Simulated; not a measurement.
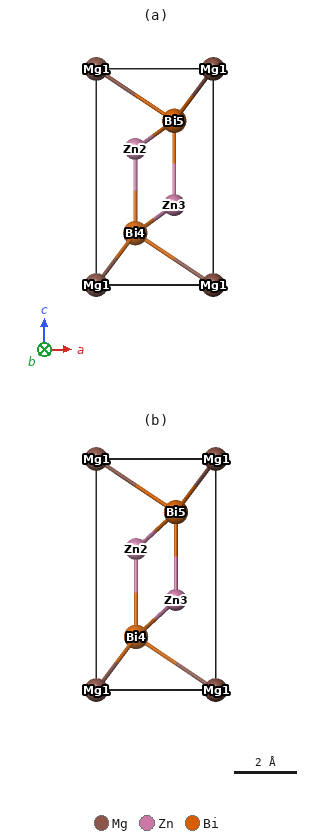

The structure of solid MgZn₂Bi₂ (built on the CaAl2Si2 type type) before (top) and after (bottom) a relaxation, at one scale.

The picture is a ball-and-stick view of the cell of the calculation, seen along the b axis.

The calculation used DFT, PBE, plane waves, PAW. (plane-wave cutoff 420 eV; k-point mesh 6 × 6 × 4; occupations fermi dirac; smearing width 0.02 eV; no spin polarisation; cell and atoms relaxed; force threshold 0.005 eV/Å)

**What changed between the two?**

The energy falls by 72.9 meV per atom in 5 accepted moves (6 points after the start). The largest force component goes from 0.88 to 0.0041 eV/Å. Pressure: 6.73 GPa at the start and −0.01 GPa at the end. At 1 point the geometry stayed and the basis and grid were re-selected for the new cell (energy shift of 0.7 meV per atom at most each time). The largest moves relative to the cell, 0.15 Å, are those of Zn2 and Zn3. Zn3 goes along +c. Largest moves by element: Zn 0.15 Å, Bi 0.07 Å. Mg stays in place. The drawn cell changes as follows: a = b 4.406 → 4.500 Å (+2.1 %), c 7.050 → 7.537 Å (+6.9 %); the volume changes by +11.5 %. Near-neighbour distances that change, for instance: Zn2–Bi5 2.704 → 2.862 Å, Zn2–Bi4 2.750 → 2.865 Å, Mg1–Bi4 3.055 → 3.124 Å. Bond angles that change, for instance: Bi5–Zn2–Bi5 109.1° → 103.6°, Bi4–Zn2–Bi5 109.8° → 114.8°. The space group stays P-3m1 (No. 164).

The PBE relaxation behind this (5 atoms in its input) took 15 s of wall time on 2 threads of AMD EPYC 7R13 (Zen 3), with a peak memory of 0.5 GiB. Launch command: `dft run input.yaml --threads 2 --pin off --max-ram 20275MiB --backend cpu --events-out ev --progress --plain --runs-dir out`. The host was shared, so the time is rough. The program was a development build.
